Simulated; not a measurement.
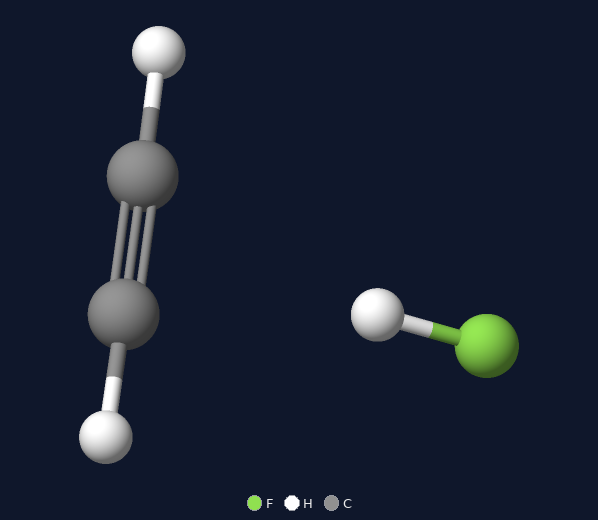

A ball-and-stick model of a molecule. Double and triple bonds are drawn as two and three sticks.

Computed geometry: PBE0-D4/def2-TZVP optimisation.

> What is the molecular formula?

C₂H₃F, 6 atoms: 2 carbon, 3 hydrogen and 1 fluorine. Judged by distances it falls into 2 fragments: HF, C2H2.

> What is its SMILES?

C#C.F

Timing: the PBE0-D4/def2-TZVP relaxation behind this (6 atoms in its input) took 6.5 s on 2 threads of Arm Neoverse V1. The host was shared, so the time is rough. The program was a development build.
